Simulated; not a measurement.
# Electronic density of states of liquid 67SiO₂-18Na₂O-15SrO (mol %) at 2790 K

Liquid 67SiO₂-18Na₂O-15SrO (mol %) at 2790 K. The cell, 111 atoms, is a snapshot of molecular dynamics with a classical force field. Calculated with the PBEsol functional (a plane-wave cutoff of 420 eV and the Γ point alone). The curves show what each element contributes.

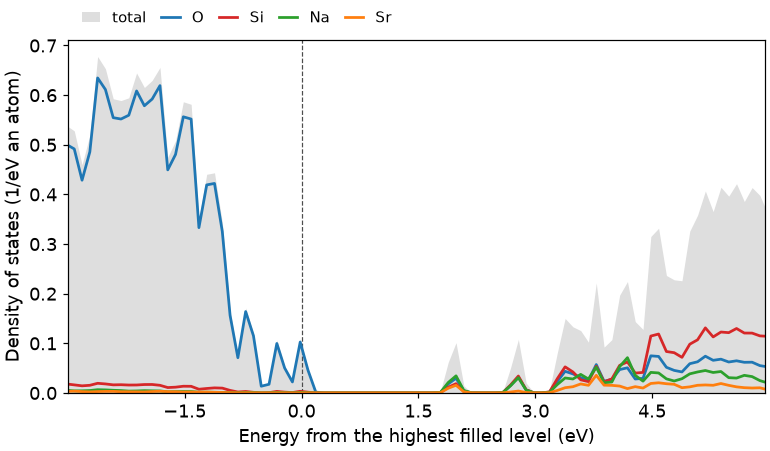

Filled and empty levels are 2.0 eV apart. Only the Γ point was run; other k-points may narrow this a little. The uppermost 1.5 eV of filled states are almost all O p. Above the gap the curves fall short of the total, since atomic orbitals describe the empty states only in part. The lone peak at 2.0 eV is a single level: the Γ point catches only the bottom of that band, and more k-points would fill the empty stretch above it. PBEsol as a rule gives too small a gap. Another cell of the same composition would give somewhat different levels, above all at the edges of the gap, where single levels can stand apart from the rest.

Run time: 44 s on 4 threads of Arm Neoverse V1, shared host (SCF and DOS, PBEsol, Na14Sr6Si26O65, 111 atoms, k-mesh 1×1×1, cutoff 420 eV).
